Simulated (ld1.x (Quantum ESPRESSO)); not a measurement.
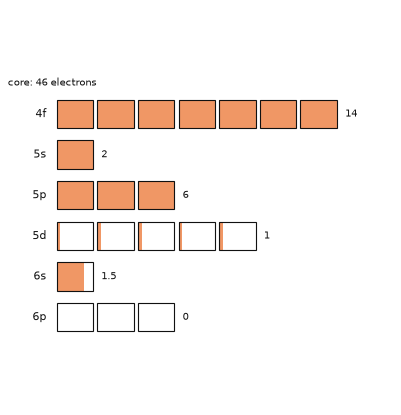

*The valence shells of the reference configuration: a box for each of the 2l + 1 orbitals, shaded by the share of the shell that is filled, with the electron count at the right.*

## Pseudopotential generation, with input and output: Lu

System: lutetium (Lu, Z = 71), core [Kr] 4d10, reference valence 4f14 5s2 5p6 5d1 6s1.5 6p0 (an ion of charge +0.5), valence charge 25.
Method: RRKJ potential, LDA (PZ), fully relativistic, made with ld1.x (Quantum ESPRESSO) 7.5.

The input:
```
 &input
   title='Lu', zed=71., rel=2, dft='PZ', iswitch=3,
   config='[Xe] 4f14 5d1 6s1.5 6p0', rel_dist='average',
   nld=7, rlderiv=2.50, eminld=-7.0, emaxld=5.0, deld=0.02
 /
 &inputp
   pseudotype=2, tm=.false., lloc=-1, rcloc=1.15,
   nlcc=.true., new_core_ps=.true.,
   file_pseudopw='Lu.UPF', file_wfcaegen='ae.wfc', file_wfcncgen='nc.wfc', file_beta='beta', file_chi='chi'
 /
4
5S  1  0   2.00   0.00  1.30  1.30  0.0
5P  2  1   6.00   0.00  1.35  1.35  0.0
5D  3  2   1.00   0.00  2.30  2.30  0.0
4F  4  3  14.00   0.00  0.55  0.55  0.0
 &test
   configts(1)='4f14 5s2 5p6 5d1 6s1.5 6p0'
 /
```

Launched with:
```bash
ld1.x < Lu.in > Lu.out
```

Log:
```
     Program LD1 v.7.5
     --------------------------- All-electron run ----------------------------

     Lu
     dirac relativistic calculation

     atomic number is 71.00
     dft =PZ   lsd =0 sic =0 latt =0  beta=0.20 tr2=1.0E-14
     Exchange-correlation= PZ
                           (   1   1   0   0   0   0   0)
     mesh =1271 r(mesh) = 100.71756 a.u. xmin = -7.00 dx = 0.01250
     1 Ry =  13.60569312 eV, c = 137.03599908

     n l j   nl                  e(Ry)          e(Ha)          e(eV)
     Spin orbit split results
     1 0 0.5 1S 1( 2.00)     -4638.7106     -2319.3553    -63112.8735
     2 0 0.5 2S 1( 2.00)      -789.4100      -394.7050    -10740.4699
     2 1 0.5 2P 1( 2.00)      -753.6791      -376.8396    -10254.3272
     2 1 1.5 2P 1( 4.00)      -671.6280      -335.8140     -9137.9639
     3 0 0.5 3S 1( 2.00)      -179.0313       -89.5157     -2435.8454
     3 1 0.5 3P 1( 2.00)      -163.2018       -81.6009     -2220.4735
     3 1 1.5 3P 1( 4.00)      -145.7060       -72.8530     -1982.4315
     4 0 0.5 4S 1( 2.00)       -35.7808       -17.8904      -486.8221
     4 1 0.5 4P 1( 2.00)       -29.3388       -14.6694      -399.1741
     4 1 1.5 4P 1( 4.00)       -25.3414       -12.6707      -344.7876
     3 2 1.5 3D 1( 4.00)      -118.7606       -59.3803     -1615.8207
     3 2 2.5 3D 1( 6.00)      -114.9378       -57.4689     -1563.8078
     5 0 0.5 5S 1( 2.00)        -4.7245        -2.3622       -64.2799
     5 1 0.5 5P 1( 2.00)        -2.9388        -1.4694       -39.9844
     5 1 1.5 5P 1( 4.00)        -2.4285        -1.2142       -33.0409
     4 2 1.5 4D 1( 4.00)       -14.7350        -7.3675      -200.4795
     4 2 2.5 4D 1( 6.00)       -14.0052        -7.0026      -190.5506
     4 3 2.5 4F 1( 6.00)        -1.0182        -0.5091       -13.8529
     4 3 3.5 4F 1( 8.00)        -0.9060        -0.4530       -12.3267
     5 2 1.5 5D 1( 0.40)        -0.3754        -0.1877        -5.1071
     5 2 2.5 5D 1( 0.60)        -0.3487        -0.1744        -4.7444
     6 0 0.5 6S 1( 1.50)        -0.5548        -0.2774        -7.5488
     6 1 0.5 6P 1( 0.00)        -0.2951        -0.1475        -4.0145
     6 1 1.5 6P 1( 0.00)        -0.2607        -0.1303        -3.5469
     Averaged results
     1 0     1S 1( 2.00)     -4638.7106     -2319.3553    -63112.8735
     2 0     2S 1( 2.00)      -789.4100      -394.7050    -10740.4699
     2 1     2P 1( 6.00)      -698.9784      -349.4892     -9510.0850
     3 0     3S 1( 2.00)      -179.0313       -89.5157     -2435.8454
     3 1     3P 1( 6.00)      -151.5379       -75.7690     -2061.7788
     4 0     4S 1( 2.00)       -35.7808       -17.8904      -486.8221
     4 1     4P 1( 6.00)       -26.6739       -13.3369      -362.9164
     3 2     3D 1(10.00)      -116.4669       -58.2335     -1584.6130
     5 0     5S 1( 2.00)        -4.7245        -2.3622       -64.2799
     5 1     5P 1( 6.00)        -2.5986        -1.2993       -35.3554
     4 2     4D 1(10.00)       -14.2971        -7.1486      -194.5221
     4 3     4F 1(14.00)        -0.9541        -0.4770       -12.9808
     5 2     5D 1( 1.00)        -0.3594        -0.1797        -4.8895
     6 0     6S 1( 1.50)        -0.5548        -0.2774        -7.5488
     6 1     6P 1( 0.00)        -0.2721        -0.1361        -3.7028

     final scf error:  5.1E-15 reached in  30 iterations

     Etot =  -29144.261181 Ry,  -14572.130591 Ha, -396527.873928 eV

     Ekin =   32486.380357 Ry,   16243.190178 Ha,  441999.721811 eV
     Encl =  -72484.290363 Ry,  -36242.145182 Ha, -986199.010918 eV
     Eh   =   11439.906195 Ry,    5719.953097 Ha,  155647.853043 eV
     Exc  =    -586.257370 Ry,    -293.128685 Ha,   -7976.437864 eV

     normalization and overlap integrals

     s(1S/1S) =  1.000000  <r> =   0.0193  <r2> =    0.0005  r(max) =   0.0121
     s(2S/2S) =  1.000000  <r> =   0.0813  <r2> =    0.0079  r(max) =   0.0698
     s(2P/2P) =  1.000000  <r> =   0.0674  <r2> =    0.0056  r(max) =   0.0523
     s(2P/2P) =  1.000000  <r> =   0.0750  <r2> =    0.0069  r(max) =   0.0586
     s(3S/3S) =  1.000000  <r> =   0.2123  <r2> =    0.0517  r(max) =   0.1969
     s(3P/3P) =  1.000000  <r> =   0.2021  <r2> =    0.0476  r(max) =   0.1849
     s(3P/3P) =  1.000000  <r> =   0.2164  <r2> =    0.0543  r(max) =   0.1969
     s(4S/4S) =  1.000000  <r> =   0.4781  <r2> =    0.2584  r(max) =   0.4492
     s(4P/4P) =  1.000000  <r> =   0.4851  <r2> =    0.2682  r(max) =   0.4492
     s(4P/4P) =  1.000000  <r> =   0.5180  <r2> =    0.3057  r(max) =   0.4782
     s(3D/3D) =  1.000000  <r> =   0.1899  <r2> =    0.0424  r(max) =   0.1553
     s(3D/3D) =  1.000000  <r> =   0.1943  <r2> =    0.0442  r(max) =   0.1592
     s(5S/5S) =  1.000000  <r> =   1.1717  <r2> =    1.5479  r(max) =   1.0380
     s(5P/5P) =  1.000000  <r> =   1.3160  <r2> =    1.9736  r(max) =   1.1329
     s(5P/5P) =  1.000000  <r> =   1.4319  <r2> =    2.3405  r(max) =   1.2212
     s(4D/4D) =  1.000000  <r> =   0.5411  <r2> =    0.3403  r(max) =   0.4782
     s(4D/4D) =  1.000000  <r> =   0.5527  <r2> =    0.3549  r(max) =   0.4842
     s(4F/4F) =  1.000000  <r> =   0.7159  <r2> =    0.6814  r(max) =   0.4664
     s(4F/4F) =  1.000000  <r> =   0.7322  <r2> =    0.7181  r(max) =   0.4723
     s(5D/5D) =  1.000000  <r> =   2.5782  <r2> =    8.1994  r(max) =   1.7992
     s(5D/5D) =  1.000000  <r> =   2.6925  <r2> =    8.9489  r(max) =   1.8679
     s(6S/6S) =  1.000000  <r> =   3.4577  <r2> =   13.5391  r(max) =   2.9663
     s(6P/6P) =  1.000000  <r> =   4.4590  <r2> =   22.6530  r(max) =   3.7615
     s(6P/6P) =  1.000000  <r> =   4.8010  <r2> =   26.2152  r(max) =   4.1055

     ------------------------ End of All-electron run ------------------------

     --------------------- Generating NC pseudopotential ---------------------

      Generating local potential from pseudized AE potential:
      Matching radius rcloc =   1.1500

      Local pseudo, rcloc= 1.147 Estimated cut-off energy=    18.84 Ry

      Computing core charge for nlcc:

       r > 0.56 : true rho core
      Core charge pseudized with two Bessel functions
      Integrated core pseudo-charge :  26.94

     Fully relativistic calculation: |psi|^2

     Wfc 5S LC norm =  0.99965197 SC norm =  0.00034795 missing  0.00000008

     Wfc 5P LC norm =  0.99972538 SC norm =  0.00027450 missing  0.00000012

     Wfc 5P LC norm =  0.99976693 SC norm =  0.00023238 missing  0.00000069

     Wfc 5D LC norm =  0.99992572 SC norm =  0.00007410 missing  0.00000018

     Wfc 5D LC norm =  0.99993214 SC norm =  0.00006147 missing  0.00000639

     Wfc 4F LC norm =  0.99922329 SC norm =  0.00077671 missing  0.00000000

     Wfc 4F LC norm =  0.99924436 SC norm =  0.00075547 missing  0.00000017

      Wfc   5S  rcut= 1.300  Estimated cut-off energy=       75.83 Ry
     l=   0 Node at 0.42733806
      This function has    1 nodes for 0 < r <    1.300

 %%%%%%%%%%%%%%%%%%%%%%%%%%%%%%%%%%%%%%%%%%%%%%%%%%%%%%%%%%%%%%%%%%%%%%%%%%%%%%
     Error in routine compute_phi (1):
     phi has nodes before r_c
 %%%%%%%%%%%%%%%%%%%%%%%%%%%%%%%%%%%%%%%%%%%%%%%%%%%%%%%%%%%%%%%%%%%%%%%%%%%%%%

     stopping ...
```

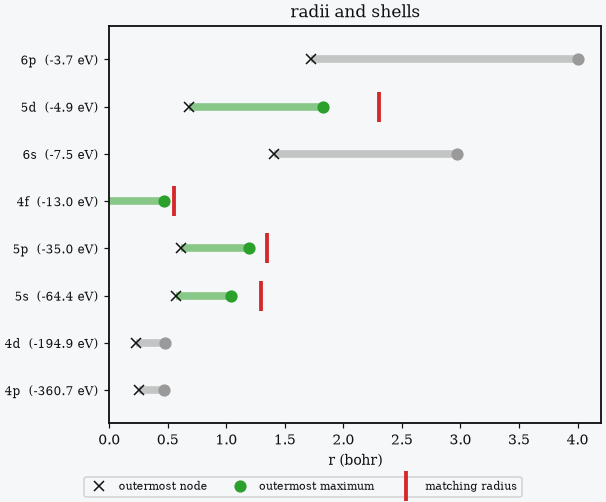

*Outer shells of the all-electron reference atom: each bar runs from the outermost node (or the nucleus) to the outermost maximum of u(r); the tick is the radius chosen for the pseudo-wave. Shells without a tick have no pseudo-wave of their own. Levels, nodes and maxima are from ld1.x, scalar-relativistic.*

- Radii against the shells: 5s: 1.30 bohr, outside the maximum; 5p: 1.35 bohr, outside the maximum; 4f: 0.55 bohr, outside the maximum; 5d: 2.30 bohr, outside the maximum.

Outcome:

```tsv
quantity	value
outcome	ended with an error
hardware	1 CPU thread, shared host
```

What went wrong:

The generator stopped with the message “compute_phi: phi has nodes before r_c”. In words: the RRKJ expansion in Bessel functions gave a pseudo-wave with a node inside its radius.

Run time: the run behind this lasted 0.23 s of wall time on one thread (processor not recorded).
